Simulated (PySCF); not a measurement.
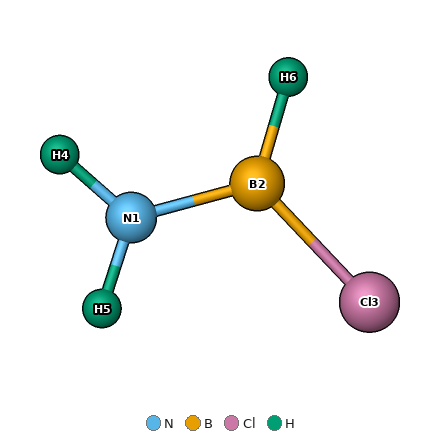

BNH₃Cl, SMILES NBCl. Vertical core-electron binding energies by ΔSCF (SCAN, pcX-2 on the ionised atom, pcseg-1 elsewhere, spin-free X2C; PySCF 2.14.0, at a GFN2-xTB geometry (no frequency check)), gas phase, against the vacuum level. One atom of each kind was ionised; within a panel, areas follow the number of like atoms and 2j + 1 (2p levels are split by first-order spin-orbit coupling, an approximation), each panel is scaled alone, Gaussians of 0.4 eV full width. Only the regions named are shown.

Q: Predict the Cl 2p, B 1s and N 1s photoelectron lines.

A:
| level | atoms | binding energy (eV) |
| --- | --- | --- |
| Cl 2p1/2 | Cl3 | 207.7 |
| Cl 2p3/2 | Cl3 | 206.1 |
| B 1s | B2 | 197.0 |
| N 1s | N1 | 405.8 |

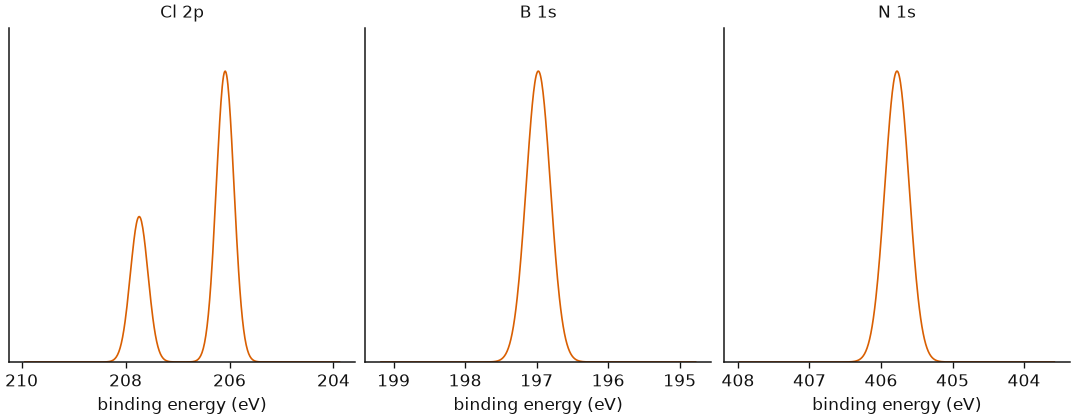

Note: the tight-binding geometry is rougher than a DFT one and adds to the error.

Cost: the PySCF run behind this (6 atoms in its input) needed 7.5 s on one thread (processor not recorded).
